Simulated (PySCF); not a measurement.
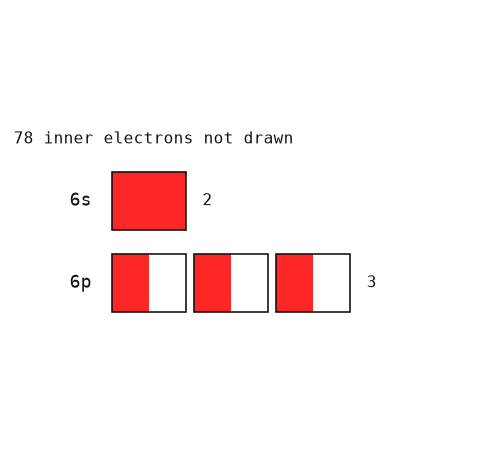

*The outer shells of the nominal configuration: a box for each of the 2l + 1 orbitals, shaded by the share of the shell that is filled, with the electron count at the right.*

## Pb⁻: atomic calculation

- system: Pb⁻, configuration 1s2 2s2 2p6 3s2 3p6 3d10 4s2 4p6 4d10 4f14 5s2 5p6 5d10 6s2 6p3, multiplicity 4.
- method: unrestricted HF, ANO-RCC-VTZP, spin-free X2C-1e, Gaussian nucleus (PySCF)

## Key numbers

- outcome: converged
- total energy: −20879.1036 hartree
- ⟨S²⟩: 3.760
- SCF iterations: 1
- hardware: 1 CPU thread, shared host
- CPU time: 6 s (integrals apart)

## Notes

Radii and densities are those of the two-component orbitals, without the picture-change correction, so the innermost s shells come out slightly too small (about 1 % for 1s near Z = 40, more for heavier atoms).

## Input
```python
from pyscf import gto, scf, dft, mp, cc
import basis_set_exchange as bse
mol = gto.M(atom="Pb 0 0 0", charge=-1, spin=3, symmetry="D2h",
            basis=gto.basis.parse(bse.get_basis("ANO-RCC-VTZP", elements=["Pb"], fmt="nwchem")),
            nucmod="G")
mf = scf.UHF(mol).sfx2c1e()
mf.irrep_nelec = {'Ag': (12, 12), 'B1g': (3, 3), 'B2g': (3, 3), 'B3g': (3, 3), 'Au': (1, 1), 'B1u': (7, 6), 'B2u': (7, 6), 'B3u': (7, 6)}
mf.kernel()
```

The script is an equivalent of what the driver set up; the driver started from orbitals of its own, so the log can be shorter than this script's would be, and it computed the properties (radii, ⟨L²⟩, response) afterwards. It held the occupations shell by shell, which the script's counts by irreducible representation don't always enforce.

## The program's output (extracts)
```
damping factor = 0
level_shift factor = 0
DIIS = <class 'pyscf.scf.diis.CDIIS'>
diis_start_cycle = 1
diis_space = 10
diis_damp = 0
SCF conv_tol = 1e-09
SCF conv_tol_grad = None
number electrons alpha = 43  beta = 40
cycle= 1 E= -20879.1035992803  delta_E= -5.53e-10  |g|= 9.01e-06  |ddm|= 3.01e-05
converged SCF energy = -20879.1035992803  <S^2> = 3.7603813  2S+1 = 4.0051873
```

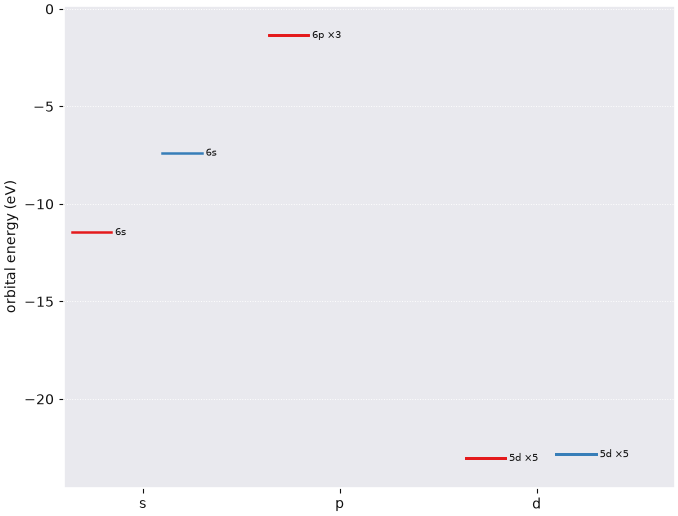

*Orbital energies of the mean field, from the top down to −23.0 eV, by angular momentum, α spin at the left of each column and β at the right; ×n counts the orbitals under one label.*

The highest filled orbital is 6p α at −1.35 eV, the lowest empty one p β at 6.05 eV.

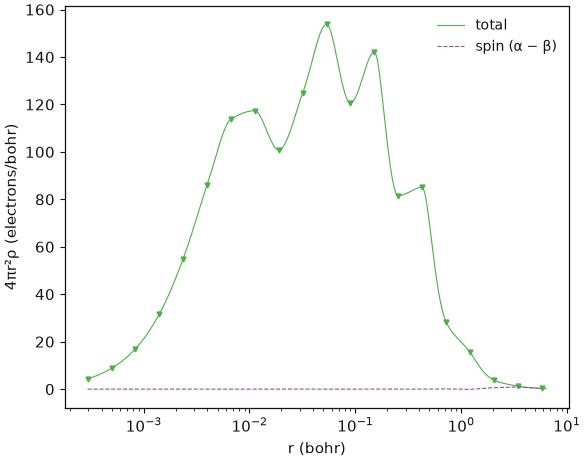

*Spherically averaged radial density 4πr²ρ of the mean field and its spin part; markers are the stored points, which are sparse, and the line is a monotone interpolation between them.*

The largest stored value is 154 electrons/bohr at r = 0.054 bohr. Root-mean-square radii of the shells: 4f 0.494, 5s 0.916, 5p 1.04, 5d 1.40, 6s 2.64, 6p 4.07 bohr.
